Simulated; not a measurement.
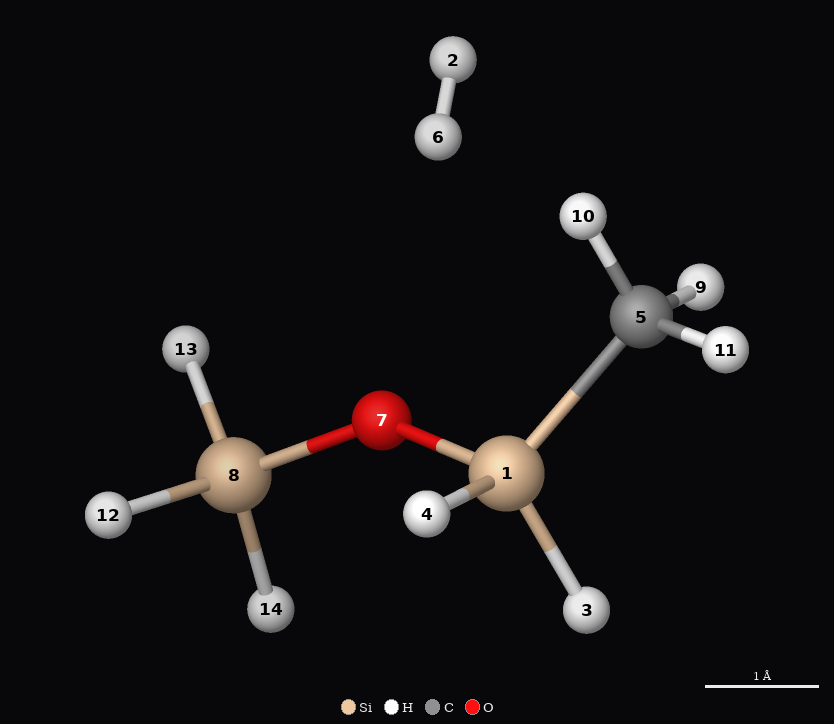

Atoms carry their numbers in the input. The geometry was computed by an optimisation with PBE0-D4/def2-TZVP.

List the bonds and their lengths.

```json
{"bond": "Si1–H3", "length (Å)": "1.489"}
{"bond": "Si1–H4", "length (Å)": "1.489"}
{"bond": "Si1–C5", "length (Å)": "1.856"}
{"bond": "Si1–O7", "length (Å)": "1.642"}
{"bond": "H2–H6", "length (Å)": "0.747"}
{"bond": "C5–H9", "length (Å)": "1.092"}
{"bond": "C5–H10", "length (Å)": "1.092"}
{"bond": "C5–H11", "length (Å)": "1.094"}
{"bond": "O7–Si8", "length (Å)": "1.634"}
{"bond": "Si8–H12", "length (Å)": "1.487"}
{"bond": "Si8–H13", "length (Å)": "1.483"}
{"bond": "Si8–H14", "length (Å)": "1.487"}
```

Run time: the PBE0-D4/def2-TZVP run behind this (14 atoms in its input) took 2 min of wall time on 8 threads of Arm Neoverse V1. The host was shared, and the program was a development build.
